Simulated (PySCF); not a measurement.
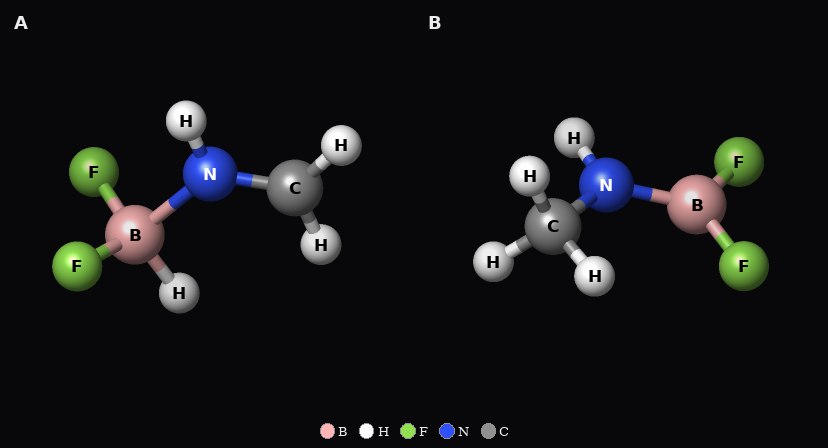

2 stationary structures of one formula. Geometries: PBE0-D4/def2-TZVP. Electronic energies: CCSD(T)/CBS (MP2 limit from def2-TZVPP and def2-QZVPP plus CCSD(T) − MP2) (PySCF 2.14.0), without zero-point energy. No frequency run is at hand to confirm each as a minimum. Each is one conformer, not always the lowest.

**Rank them by energy, lowest first.**

B is lowest; A lies 165.8 kJ/mol above it.
